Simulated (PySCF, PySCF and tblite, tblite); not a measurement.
# C7H11O+: a path driven as rotation about a bond, and NMR exchange

Aim: the barrier and rate of rotation about a bond in C7H11O+ (`C=C/C=C/[C+](C)OC`), and what it does to NMR lines.

Programs: PySCF 2.14.0 with density-fitted response routines of our own, and tblite 0.8.0. All values are computed, except where a source is named. Atoms count from 0 throughout.

### Step 1. The molecule as given

19 atoms, charge 1, multiplicity 1; geometry from: force field or distance geometry start.

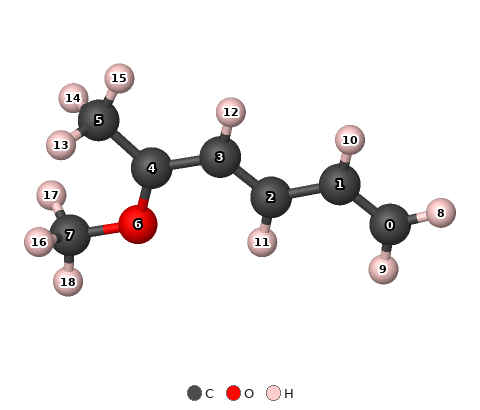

The starting geometry (carbon dark grey, oxygen red, hydrogen pink), atoms numbered.

### Step 2. GFN2-xTB relaxation, start minimum

The job: settings as JSON, then the geometry in Å.

```
{"job": {"xc": "GFN2-xTB", "basis": "xTB", "kind": "relax"}, "charge": 1, "multiplicity": 1}
C     -3.552000    -1.178200     1.200200
C     -2.725000    -0.163700     0.927200
C     -1.361700    -0.378200     0.466700
C     -0.527400     0.642300     0.189600
C      0.828400     0.474000    -0.269200
C      1.682700     1.667700    -0.544400
O      1.269800    -0.813500    -0.468200
C      2.608300    -0.974200    -0.927000
H     -4.561700    -0.978600     1.556600
H     -3.277900    -2.215500     1.077500
H     -3.061700     0.853400     1.080800
H     -1.049000    -1.406700     0.324000
H     -0.866300     1.661000     0.352200
H      2.001200     1.697900    -1.593600
H      2.577100     1.661400     0.092900
H      1.156900     2.605900    -0.320700
H      2.732400    -0.521100    -1.915200
H      3.320900    -0.576400    -0.215100
H      2.795400    -2.048200    -1.021900
```

On the command line:

```sh
OMP_NUM_THREADS=1 python ens_run.py task.json out
```

One launch serves the whole session.

Log:

```text
step      E/eV     max force
  0    -657.64183    3.227
  1    -657.80253    1.006
  2    -657.83467    0.573
  3    -657.85505    0.391
  4    -657.86525    0.359
  5    -657.87301    0.274
  6    -657.88036    0.188
  7    -657.88404    0.107
  8    -657.88505    0.069
  9    -657.88551    0.068
 10    -657.88603    0.050
 11    -657.88647    0.050
 12    -657.88678    0.044
 13    -657.88703    0.059
 14    -657.88732    0.058
 15    -657.88761    0.050
 16    -657.88783    0.036
 17    -657.88800    0.034
 18    -657.88816    0.033
 19    -657.88831    0.028
 20    -657.88846    0.030
 21    -657.88862    0.031
 22    -657.88882    0.040
 23    -657.88907    0.047
 24    -657.88932    0.039
 25    -657.88953    0.031
 26    -657.88969    0.028
 27    -657.88983    0.028
 28    -657.88998    0.027
 29    -657.89013    0.029
 30    -657.89031    0.028
 31    -657.89049    0.029
 32    -657.89065    0.030
 33    -657.89077    0.033
 34    -657.89086    0.028
 35    -657.89093    0.021
 36    -657.89098    0.019
 37    -657.89104    0.019
 38    -657.89111    0.022
 39    -657.89119    0.024
 40    -657.89127    0.024
 41    -657.89133    0.020
 42    -657.89138    0.012
 43    -657.89141    0.013
 44    -657.89143    0.013
 45    -657.89145    0.010
 46    -657.89146    0.007
 47    -657.89147    0.008
 48    -657.89148    0.007
 49    -657.89148    0.006
 50    -657.89149    0.007
 51    -657.89149    0.006
 52    -657.89150    0.004
 53    -657.89150    0.004
 54    -657.89150    0.003
```

The energy fell by 0.250 eV, and the atoms moved 0.07 Å (root mean square).

### Step 3. Relaxed scan, rotation

The job: settings as JSON, then the geometry in Å.

```
{"job": {"xc": "GFN2-xTB", "basis": "xTB", "coordinate": [["t", [2, 3, 4, 5], 0.25], ["t", [2, 3, 4, 6], 0.25], ["t", [12, 3, 4, 5], 0.25], ["t", [12, 3, 4, 6], 0.25]], "kind": "drive"}, "charge": 1, "multiplicity": 1}
C     -3.509165    -1.207185     1.182640
C     -2.693118    -0.170714     0.927561
C     -1.362972    -0.352141     0.462036
C     -0.508932     0.682902     0.193474
C      0.814191     0.505136    -0.269492
C      1.676555     1.672528    -0.535720
O      1.236335    -0.704363    -0.448589
C      2.548463    -0.983015    -0.910134
H     -4.515998    -1.059416     1.535203
H     -3.188606    -2.227875     1.044487
H     -3.037173     0.844322     1.073706
H     -1.019287    -1.369113     0.316524
H     -0.845221     1.699169     0.336625
H      2.009451     1.669308    -1.576465
H      2.581456     1.623415     0.074832
H      1.164076     2.606777    -0.332214
H      2.718128    -0.553030    -1.899785
H      3.300152    -0.599748    -0.216479
H      2.621859    -2.067708    -0.965672
```

Log:

```text
point  coordinate     E/eV
  0    -75.400     -657.86520
  1    -60.900     -657.78648
  2    -46.300     -657.65524
  3    -31.500     -657.48779
  4    -16.100     -657.32373
  5     -0.000     -657.23610
  6     16.200     -657.31512
  7     31.500     -657.47666
  8     46.400     -657.63881
  9     60.900     -657.76067
 10     75.400     -657.82867
 11     90.100     -657.84771
```

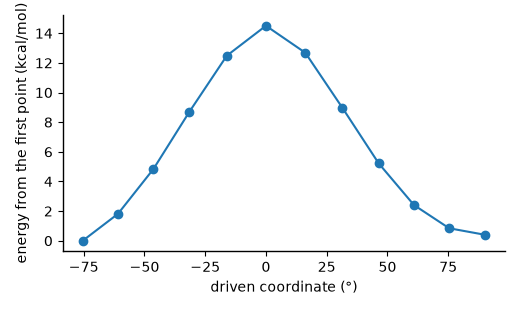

Energy along the scan.

### Step 4. Nudged elastic band, leg 1

The job, as its differences from that of step 3:

```diff
@@ -1,2 +1,2 @@
-{"job": {"xc": "GFN2-xTB", "basis": "xTB", "coordinate": [["t", [2, 3, 4, 5], 0.25], ["t", [2, 3, 4, 6], 0.25], ["t", [12, 3, 4, 5], 0.25], ["t", [12, 3, 4, 6], 0.25]], "kind": "drive"}, "charge": 1, "multiplicity": 1}
+{"job": {"xc": "GFN2-xTB", "basis": "xTB", "kind": "neb"}, "charge": 1, "multiplicity": 1}
 C     -3.509165    -1.207185     1.182640
```

Log:

```text
image   E - E0 / eV
  0       0.0000
  1       0.0829
  2       0.3700
  3       0.6593
  4       0.2878
  5       0.0910
  6       0.0412
```

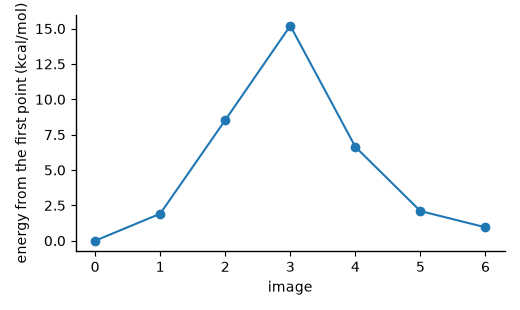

Energy along the band.

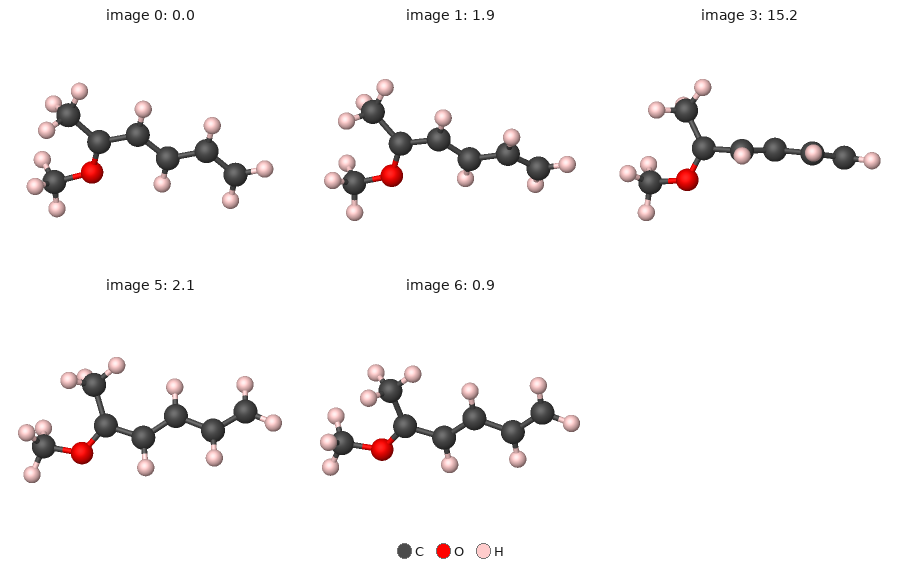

Images along the band, with energies in kcal/mol.

### Step 5. Saddle search, leg 1

The job: settings as JSON, then the geometry in Å.

```
{"job": {"xc": "GFN2-xTB", "basis": "xTB", "kind": "saddle"}, "charge": 1, "multiplicity": 1}
C     -3.440806    -0.880935     1.614966
C     -2.783055    -0.169006     0.702495
C     -1.345016    -0.176627     0.615122
C     -0.658201     0.365709    -0.398675
C      0.792400     0.339467    -0.525684
C      1.617690     1.374001     0.113559
O      1.277277    -0.601556    -1.221329
C      2.672539    -0.786904    -1.426264
H     -4.515142    -0.875955     1.668765
H     -2.927289    -1.502347     2.330864
H     -3.313591     0.434532    -0.020243
H     -0.819735    -0.692488     1.408342
H     -1.179877     0.817863    -1.235033
H      2.336024     1.780840    -0.603685
H      2.213924     0.943467     0.924116
H      1.008101     2.175091     0.521986
H      3.068905    -0.014798    -2.089435
H      3.216700    -0.768468    -0.480080
H      2.779151    -1.761887    -1.899789
```

Log:

```text
step      E/eV     max force
  0    -657.23220   0.0473
  1    -657.23527   0.0856
  2    -657.23687   0.1510
  3    -657.23717   0.0439
  4    -657.23816   0.0599
  5    -657.23840   0.0195
  6    -657.23847   0.0573
  7    -657.23857   0.0182
  8    -657.23859   0.0239
  9    -657.23861   0.0024
lowest wavenumbers (cm-1): -297.8 83.0 92.1 106.5 145.2 154.1
```

Point group C1; 1 imaginary mode, 298i cm⁻¹, carried by H12, C2, H11, C5. Steps downhill from it reached both ends.

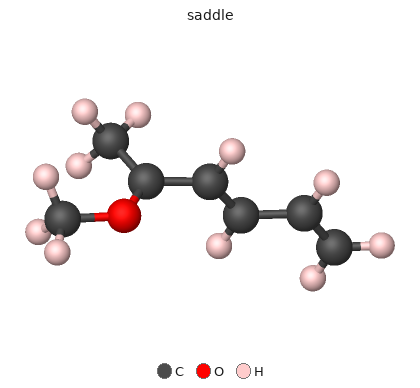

The saddle point.

### Step 6. Shieldings, start: B3LYP/pcSseg-1 in benzene

The job: settings as JSON, then the geometry in Å.

```
{"job": {"kind": "nmr", "xc": "B3LYP", "basis": "pcSseg-1", "solvent": "benzene", "pop": false}, "charge": 1, "multiplicity": 1}
C     -3.509165    -1.207185     1.182640
C     -2.693118    -0.170714     0.927561
C     -1.362972    -0.352141     0.462036
C     -0.508932     0.682902     0.193474
C      0.814191     0.505136    -0.269492
C      1.676555     1.672528    -0.535720
O      1.236335    -0.704363    -0.448589
C      2.548463    -0.983015    -0.910134
H     -4.515998    -1.059416     1.535203
H     -3.188606    -2.227875     1.044487
H     -3.037173     0.844322     1.073706
H     -1.019287    -1.369113     0.316524
H     -0.845221     1.699169     0.336625
H      2.009451     1.669308    -1.576465
H      2.581456     1.623415     0.074832
H      1.164076     2.606777    -0.332214
H      2.718128    -0.553030    -1.899785
H      3.300152    -0.599748    -0.216479
H      2.621859    -2.067708    -0.965672
```

Log:

```text
coarse grid: 15512 points
cycle   1  E = -348.1680623835  dE =  1.204e+00  |g| = 5.751e-01  |ddm| = 3.879e+00
cycle   2  E = -348.0772370029  dE =  9.083e-02  |g| = 8.905e-01  |ddm| = 1.021e+00
cycle   3  E = -348.2323739925  dE = -1.551e-01  |g| = 1.294e-01  |ddm| = 6.676e-01
cycle   4  E = -348.2358330491  dE = -3.459e-03  |g| = 4.705e-02  |ddm| = 1.257e-01
cycle   5  E = -348.2363357529  dE = -5.027e-04  |g| = 1.288e-02  |ddm| = 4.437e-02
cycle   6  E = -348.2363715823  dE = -3.583e-05  |g| = 5.062e-03  |ddm| = 1.266e-02
cycle   7  E = -348.2363777043  dE = -6.122e-06  |g| = 1.489e-03  |ddm| = 4.695e-03
final grid: 148760 points
cycle   8  E = -348.3114770041  dE = -4.874e-05  |g| = 8.503e-03  |ddm| = 4.289e-02
cycle   9  E = -348.3114598866  dE =  1.712e-05  |g| = 1.253e-02  |ddm| = 1.437e-02
cycle  10  E = -348.3114922650  dE = -3.238e-05  |g| = 2.546e-03  |ddm| = 1.018e-02
cycle  11  E = -348.3114936905  dE = -1.425e-06  |g| = 1.999e-04  |ddm| = 2.228e-03
cycle  12  E = -348.3114936948  dE = -4.255e-09  |g| = 1.433e-04  |ddm| = 2.692e-04
cycle  13  E = -348.3114937000  dE = -5.281e-09  |g| = 4.039e-05  |ddm| = 1.373e-04
cycle  14  E = -348.3114937004  dE = -3.806e-10  |g| = 9.333e-06  |ddm| = 3.599e-05
converged SCF energy = -348.3114937004

GIAO shielding tensors (ppm)
atom      isotropic    diamagn.    paramagn.     s11        s22        s33       span
  0 C       10.818     252.108    -241.290   -107.622    -16.338    156.414    264.036
  1 C       36.945     253.885    -216.939    -70.203     27.950    153.090    223.293
  2 C        3.003     257.138    -254.135    -99.560    -41.427    149.998    249.558
  3 C       51.070     259.103    -208.033    -40.061     63.717    129.553    169.615
  4 C      -36.304     257.505    -293.810   -142.736    -66.015     99.838    242.574
  5 C      155.687     251.724     -96.037    137.408    154.232    175.421     38.013
  6 O       66.871     406.005    -339.134   -179.512     57.898    322.227    501.738
  7 C      118.718     243.652    -124.934     87.979     95.863    172.312     84.333
  8 H       24.228      25.465      -1.237     20.970     24.357     27.356      6.386
  9 H       24.345      30.533      -6.188     19.859     24.703     28.474      8.616
 10 H       24.508      30.295      -5.787     22.378     22.899     28.245      5.867
 11 H       23.343      36.202     -12.859     19.093     21.881     29.055      9.962
 12 H       24.943      35.008     -10.065     22.602     22.668     29.560      6.957
 13 H       28.922      28.411       0.510     24.794     27.803     34.168      9.374
 14 H       28.925      28.423       0.502     24.797     27.810     34.167      9.370
 15 H       28.755      30.183      -1.429     24.616     28.130     33.518      8.902
 16 H       27.312      28.062      -0.750     23.950     25.737     32.248      8.298
 17 H       27.314      28.069      -0.755     23.954     25.737     32.252      8.298
 18 H       26.657      28.044      -1.387     22.947     25.683     31.341      8.393
```

It took 36 s on 1 thread of Arm Neoverse V1, shared host; peak memory 1 GiB.

Key values: HOMO -9.33 eV, LUMO -5.44 eV.

[end of part 1 of 2]
